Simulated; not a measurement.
## 1T-HfS2 bilayer, AB: dipole of the cell against applied field, fitted and tested on a withheld row

System: 1T-HfS2 bilayer, AB, 4 S and 2 Hf in the cell. Cell as run: a = 3.614, b = 3.614, c = 26.846 Å, angles 90.0, 90.0, 120.0°, 6 atoms. From the study “1T-HfS2 bilayer (AB) in a perpendicular field”.

Method: plane-wave DFT, PBE-D3(BJ), built-in PAW; response to a field along the normal, atoms held. The program's warnings: xc potential rough in thin density. Semilocal functionals give gaps that are too small, and excitons are not included. Spin-orbit coupling is left out, which matters for the bands of elements this heavy.

The table, with one value held back:

| applied field (V/Å) | dipole of the cell (e·Å) |
| --- | --- |
| -0.4 | -0.2374 |
| -0.3 | -0.1780 |
| -0.2 | -0.1186 |
| -0.1 | -0.0593 |
| -0.05 | -0.0296 |
| 0 | 0.0000 |
| 0.05 | 0.0296 |
| 0.1 | 0.0593 |
| 0.2 | 0.1186 |
| 0.3 | ? |
| 0.4 | 0.2374 |

Q: Fit the rows given and predict the dipole of the cell at applied field = 0.3 V/Å.

**Law.** In a weak field the induced dipole is proportional to the field, so the points should lie on a straight line whose intercept is the permanent dipole. In symbols, p = c0 + c1 F, with dipole of the cell in e·Å.

**Fit.** Least squares on 10 rows: the means are -0.03 for F and -0.0178 for the value; the sums about the means are Sxx = 0.506 and Sxy = 0.30024. So c1 = Sxy/Sxx = 0.59336 and c0 = -0.0178 − c1 × (-0.03) = 7.9051e-7.

| applied field (V/Å) | computed | fit | computed − fit |
| --- | --- | --- | --- |
| -0.4 | -0.2374 | -0.23734 | -0.00006 |
| -0.3 | -0.1780 | -0.17801 | 0.00001 |
| -0.2 | -0.1186 | -0.11867 | 0.00007 |
| -0.1 | -0.0593 | -0.05934 | 0.00004 |
| -0.05 | -0.0296 | -0.02967 | 0.00007 |
| 0 | 0.0000 | 0.00000 | 0.00000 |
| 0.05 | 0.0296 | 0.02967 | -0.00007 |
| 0.1 | 0.0593 | 0.05934 | -0.00004 |
| 0.2 | 0.1186 | 0.11867 | -0.00007 |
| 0.4 | 0.2374 | 0.23734 | 0.00006 |

The slope, 0.593 e Å²/V, is the response of the cell; times 14.40 eV Å it is a polarisability volume α of 8.54 Å³. Over the cell's area of 11.31 Å², 4πα/A = 9.49 Å, which in a slab model is d (1 − 1/ε).

**Prediction.** At applied field = 0.3 V/Å the law predicts 0.17801 e·Å. The computed value is 0.1780 e·Å, within one unit of its last digit of the prediction. The row lies between fitted rows, so this is an interpolation. The miss is of the size of the rounding of the printed values.

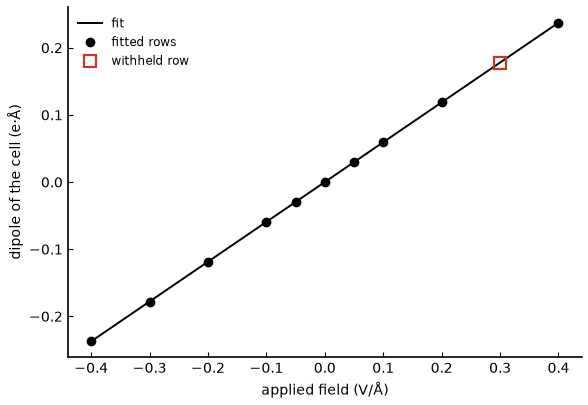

The rows, the fitted law and the withheld row.

Measured cost of this study's runs, whether or not they are used above (PBE-D3(BJ), HfS2, 6 atoms, k-mesh 18×18×1, cutoff 420 eV), all on 4 threads of Arm Neoverse N1, shared host:

| run | runs | wall time |
| --- | --- | --- |
| SCF, bands and DOS | 1 | 45 s |
| SCF and bands | 10 | 48 to 53 s each |

[Hosts, paths, dates, database ids (printed as entryN), source tags and the programs' standing remarks are cut or masked in the printed files.]

[Maps of the electrostatic potential energy from the program leave out the sawtooth potential of an applied field or a dipole correction, so their vacuum need not be flat; planar profiles and work functions include it.]
